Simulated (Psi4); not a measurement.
**C2H4Cl (SMILES [CH2]CCl): UHF/3-21G**

Aim: the energy change on altering one bond length of C2H4Cl at UHF/3-21G, from 2 runs. 

Program for the calculation: Psi4 1.11.

## (1) Starting point

C2H4Cl: 7 atoms, total charge 0, spin state doublet. As SMILES, `[CH2]CCl`. The shape is that of a GFN2-xTB optimisation. This is one conformer, not always the lowest.

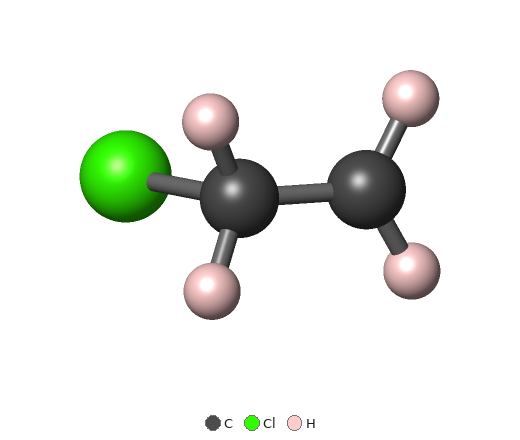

The structure, seen from a chosen angle (carbon dark grey, chlorine green, hydrogen pink).

## (2) Energy and forces at UHF/3-21G

Contents of job.inp:

```
memory 1600 MB

molecule geom {
  0 2
  C     -0.667370     0.344860    -0.484300
  C      0.521330     0.046720     0.243200
  Cl     0.376050    -1.732040     0.927550
  H     -0.771800     0.034620    -1.507220
  H     -1.544870     0.696490     0.025710
  H      0.662030     0.624990     1.151160
  H      1.424630    -0.015630    -0.356110
  symmetry c1
}

set {
  reference uhf
  puream true
  e_convergence 1e-09
  d_convergence 1e-08
  scf_type pk
  maxiter 200
}

result, w = gradient('hf/3-21G', return_wfn=True)
oeprop(w, 'MULLIKEN_CHARGES', 'MAYER_INDICES', 'QUADRUPOLE')
```

Command:

```
$ psi4 -n 1 job.inp job.out
```

job.out:

```text
[...]
  Running in c1 symmetry.
[...]
  Nuclear repulsion =   93.595827915948206
[...]
  Multiplicity = 2
[...]
  Nalpha       = 17
  Nbeta        = 16
[...]
    Number of basis functions: 39
[...]
   @UHF iter   1:  -534.84639265224860   -6.43425e-01   5.00382e-03 ADIIS/DIIS
[...]
   @UHF iter  15:  -534.88377414532010   -1.13687e-12   5.43147e-09 DIIS
[...]
   @S^2 Observed:                7.806789423E-01
[...]
  @UHF Final Energy:  -534.88377414532010
   => Energetics <=
    Nuclear Repulsion Energy =             93.5958279159482061
    One-Electron Energy =                -922.5686000644570868
    Two-Electron Energy =                 294.0889980031887490
    Total Energy =                       -534.8837741453201033
  UHF NO Occupations:
  HONO-2 :   15  A 1.9972380
  HONO-1 :   16  A 1.9895753
[...]
  -Total Gradient:
     Atom            X                  Y                   Z
    ------   -----------------  -----------------  -----------------
       1        0.024363150520    -0.008451021508     0.015921897691
       2       -0.029189892971    -0.009986101772    -0.010615639752
       3        0.000835659578     0.018773296857    -0.007500051194
       4       -0.000520175438    -0.000315729661    -0.001443820131
       5       -0.001526968740     0.000569191489     0.000382496573
       6       -0.000580144231     0.002589537092     0.008632585154
       7        0.006618371280    -0.003179172505    -0.005377468342
[...]
 Multipole Moments:
 ------------------------------------------------------------------------------------
     Multipole            Electronic (a.u.)      Nuclear  (a.u.)        Total (a.u.)
 ------------------------------------------------------------------------------------
 L = 1.  Multiply by 2.5417464519 to convert [e a0] to [Debye]
 Dipole X            :          1.0349612           -1.0622350           -0.0272738
 Dipole Y            :         -4.2465701            5.2950190            1.0484489
 Dipole Z            :          2.3308176           -2.7906526           -0.4598350
 Magnitude           :                                                    1.1451800
 L = 2.  Multiply by 1.3450342976 to convert [e a0^2] to [Debye ang]
 Quadrupole XX       :        -59.2003247           40.4239244          -18.7764003
 Quadrupole XY       :         32.0380365          -31.9269611            0.1110755
[...]
  Mulliken Charges: (a.u.)
   Center  Symbol    Alpha    Beta     Spin     Total
       1     C     3.77862  2.55244  1.22619 -0.33106
       2     C     3.15078  3.44776 -0.29698 -0.59855
       3    CL     8.66757  8.44319  0.22438 -0.11076
       4     H     0.33273  0.43378 -0.10105  0.23348
       5     H     0.33274  0.43380 -0.10106  0.23346
       6     H     0.36868  0.34460  0.02407  0.28672
       7     H     0.36887  0.34442  0.02445  0.28671
   Total alpha = 17.00000, Total beta = 16.00000, Total charge = -0.00000
  Mayer Bond Indices:
[...]
```

It took 1.9 s on 1 thread of Intel Xeon 6975P-C (Granite Rapids), shared host; peak memory 0.19 GiB.

## (3) The distorted shape at the same level

Contents of run.py:

```python
import psi4

psi4.set_memory('1600 MB')
psi4.set_num_threads(1)
psi4.set_output_file('c2h4cl.out', False)

molecule = psi4.geometry("""
0 2
C     -0.636044     0.437924    -0.177449
C      0.552656     0.139784     0.550051
Cl     0.407376    -1.638976     1.234401
H     -0.771800     0.034620    -1.507220
H     -1.513544     0.789554     0.332561
H      0.693356     0.718054     1.458011
H      1.455956     0.077434    -0.049259
symmetry c1
""")

psi4.set_options({
    'basis': '3-21G',
    'reference': 'uhf',
    'puream': True,
    'e_convergence': 1e-09,
    'd_convergence': 1e-08,
    'scf_type': 'pk',
    'maxiter': 200,
})

e, wfn = psi4.gradient('hf', molecule=molecule, return_wfn=True)
psi4.oeprop(wfn, 'DIPOLE', 'MAYER_INDICES', 'MULLIKEN_CHARGES', title='HF')
print('gradient / Eh bohr^-1')
print(e.np.round(6))
print(f'energy = {wfn.energy():.10f} Eh')
```

Command:

```
$ python run.py
```

c2h4cl.out:

```text
[...]
  Running in c1 symmetry.
[...]
  Nuclear repulsion =   92.518161120283750
[...]
  Multiplicity = 2
[...]
  Nalpha       = 17
  Nbeta        = 16
[...]
    Number of basis functions: 39
[...]
   @UHF iter   1:  -534.80216810193679   -7.64514e-01   4.82760e-03 ADIIS/DIIS
[...]
   @UHF iter  17:  -534.84177209797394   -2.27374e-13   4.63845e-09 DIIS
[...]
   @S^2 Observed:                8.020514619E-01
[...]
  @UHF Final Energy:  -534.84177209797394
   => Energetics <=
    Nuclear Repulsion Energy =             92.5181611202837502
    One-Electron Energy =                -920.4108539993159184
    Two-Electron Energy =                 293.0509207810583234
    Total Energy =                       -534.8417720979739443
  UHF NO Occupations:
  HONO-2 :   15  A 1.9894183
  HONO-1 :   16  A 1.9877943
[...]
  -Total Gradient:
     Atom            X                  Y                   Z
    ------   -----------------  -----------------  -----------------
       1        0.031211199899     0.015456008096     0.100236769140
       2       -0.030264307079    -0.005320118149    -0.004207003561
       3        0.000681669957     0.018195913805    -0.007593974263
       4       -0.009915003349    -0.028322497046    -0.096758316582
       5        0.001062442802     0.001910981240     0.005710805698
       6        0.000433677373     0.001520513089     0.008408143602
       7        0.006790320399    -0.003440801032    -0.005796424030
[...]
 Multipole Moments:
 ------------------------------------------------------------------------------------
     Multipole            Electronic (a.u.)      Nuclear  (a.u.)        Total (a.u.)
 ------------------------------------------------------------------------------------
 L = 1.  Multiply by 2.5417464519 to convert [e a0] to [Debye]
 Dipole X            :          1.0865031           -1.0901817           -0.0036786
 Dipole Y            :         -4.1650454            5.2119942            1.0469488
 Dipole Z            :          2.6746160           -3.0644025           -0.3897865
 Magnitude           :                                                    1.1171611
[...]
  Mulliken Charges: (a.u.)
   Center  Symbol    Alpha    Beta     Spin     Total
       1     C     3.79887  2.47000  1.32887 -0.26887
       2     C     3.14537  3.45518 -0.30982 -0.60055
       3    CL     8.66654  8.43940  0.22714 -0.10594
       4     H     0.32447  0.52068 -0.19621  0.15486
       5     H     0.32874  0.43359 -0.10485  0.23767
       6     H     0.36894  0.34091  0.02803  0.29015
       7     H     0.36707  0.34024  0.02684  0.29269
   Total alpha = 17.00000, Total beta = 16.00000, Total charge = -0.00000
  Mayer Bond Indices:
[...]
```

Standard output:

```text
gradient / Eh bohr^-1
[[ 0.031211  0.015456  0.100237]
 [-0.030264 -0.00532  -0.004207]
 [ 0.000682  0.018196 -0.007594]
 [-0.009915 -0.028322 -0.096758]
 [ 0.001062  0.001911  0.005711]
 [ 0.000434  0.001521  0.008408]
 [ 0.00679  -0.003441 -0.005796]]
energy = -534.8417720980 Eh
```

Wall time 1.8 s (1 thread of Intel Xeon 6975P-C (Granite Rapids), shared host); peak memory 0.18 GiB.

## (4) What came out

At UHF/3-21G:

| quantity | value |
| --- | --- |
| first shape: total energy | -534.88377 Eh |
| first shape: dipole moment | 2.91 D |
| first shape: HOMO energy (highest over α and β) | -10.28 eV |
| first shape: LUMO energy (lowest over α and β) | 2.29 eV |
| first shape: ⟨S²⟩ | 0.781 |
| first shape: largest force on an atom | 1.678 eV/Å |
| distorted shape: total energy | -534.84177 Eh |
| distorted shape: dipole moment | 2.84 D |
| distorted shape: HOMO energy (highest over α and β) | -10.39 eV |
| distorted shape: LUMO energy (lowest over α and β) | 2.30 eV |
| distorted shape: ⟨S²⟩ | 0.802 |
| distorted shape: largest force on an atom | 5.457 eV/Å |
| energy change with the C1–H4 bond stretched from 1.074 to 1.396 Å | 1.143 eV |

What this shows: With the C1–H4 bond stretched from 1.074 to 1.396 Å the energy rises by 1.14 eV (26 kcal/mol). The first shape isn't relaxed at this level, so the change isn't measured from a minimum. The largest force (first shape) is 1.68 eV/Å: the shape isn't a stationary point for this species at this level. Mulliken charges (first shape) run from -0.60 on C2 to +0.29 on H6; they depend strongly on the basis.
